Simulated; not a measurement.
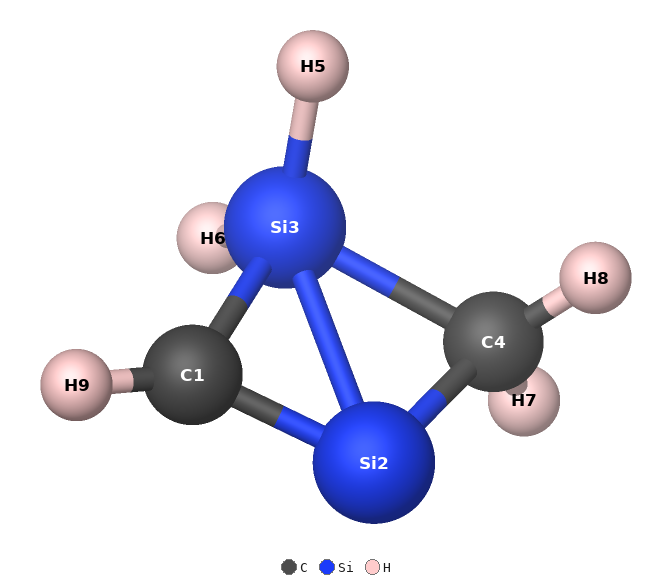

The species has charge +1 and is a spin singlet. The geometry was computed by an optimisation with PBE0-D4/def2-TZVP. No frequency run is at hand to confirm it as a minimum.

Give the bond lengths.

```json
{"bond": "C1–Si2", "length (Å)": "1.678"}
{"bond": "C1–Si3", "length (Å)": "1.904"}
{"bond": "C1–H9", "length (Å)": "1.079"}
{"bond": "Si2–Si3", "length (Å)": "2.374"}
{"bond": "Si2–C4", "length (Å)": "1.834"}
{"bond": "Si3–C4", "length (Å)": "1.976"}
{"bond": "Si3–H5", "length (Å)": "1.477"}
{"bond": "Si3–H6", "length (Å)": "1.477"}
{"bond": "C4–H7", "length (Å)": "1.090"}
{"bond": "C4–H8", "length (Å)": "1.090"}
```

Timing: the PBE0-D4/def2-TZVP run behind this (9 atoms in its input) took 43 s of wall time on 2 threads of Arm Neoverse V2. The host was shared, and the program was a development build.
